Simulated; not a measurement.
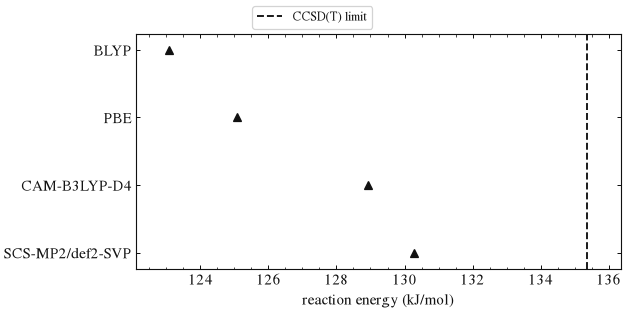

Electronic reaction energy of CH₃AlCl₂O (C[O][Al]([Cl])[Cl]) + H₂ ([H][H]) → CH₄AlClO (C[O][AlH][Cl]) + HCl (Cl) (SMILES in brackets) at several levels (functionals in def2-TZVPP unless a basis is named), isolated molecules at PBE0-D4 triple-zeta geometries, minima by their frequencies, no zero-point or thermal terms. The line is frozen-core CCSD(T) at the basis limit (MP2 extrapolated from triple and quadruple zeta, plus CCSD(T) less MP2 in a smaller set). No dispersion term is added to BLYP and PBE. The distance of SCS-MP2/def2-SVP to the limit includes basis error. The limit lies 4.6 kJ/mol from CCSD(T)/def2-TZVPP, so the line itself is uncertain by a part of that.

Which level comes closest to the line (CCSD(T) limit), and which misses most?

Answer. Closest SCS-MP2/def2-SVP (130.3 kJ/mol), against 135.4 kJ/mol; farthest BLYP (123.1 kJ/mol).

What do zero-point energy and temperature add?

Answer. Zero-point change 5.0 kJ/mol; at 298.15 K and 1 bar the CCSD(T) limit plus thermal terms gives an enthalpy of reaction of 137.4 and a free energy of 131.2 kJ/mol (harmonic PBE0-D4 modes, ideal gas).

Note: one conformer of each flexible molecule.
